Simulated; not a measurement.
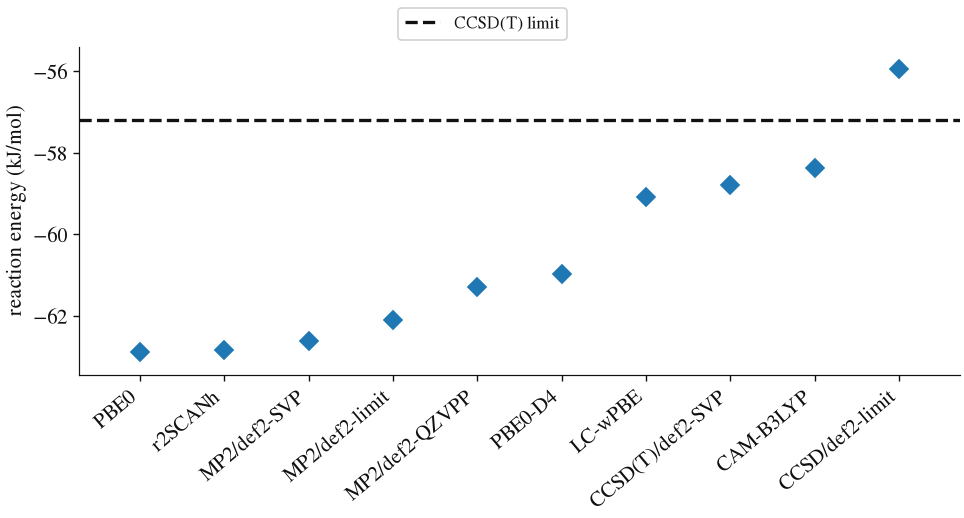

Electronic reaction energy of C₂H₇BS₂ (CCB(S)S) + H₂S (S) → BH₃S₃ (SB(S)S) + C₂H₆ (CC) (SMILES in brackets) at several levels (functionals in def2-TZVPP unless a basis is named), isolated molecules at PBE0-D4 triple-zeta geometries, minima by their frequencies, no zero-point or thermal terms. The line is frozen-core CCSD(T) at the basis limit (MP2 extrapolated from triple and quadruple zeta, plus CCSD(T) less MP2 in a smaller set). No dispersion term is added to PBE0, r2SCANh, LC-wPBE and CAM-B3LYP. The distance of MP2/def2-SVP, MP2/def2-QZVPP and CCSD(T)/def2-SVP to the limit includes basis error.

Which level comes closest to the line (CCSD(T) limit), and which misses most?

Closest CAM-B3LYP (−58.4 kJ/mol), against −57.2 kJ/mol; farthest PBE0 (−62.9 kJ/mol).

What range do the values span, the line included?

From −62.9 kJ/mol (PBE0) to −56.0 kJ/mol (CCSD/def2-limit).

Note: one conformer of each flexible molecule.
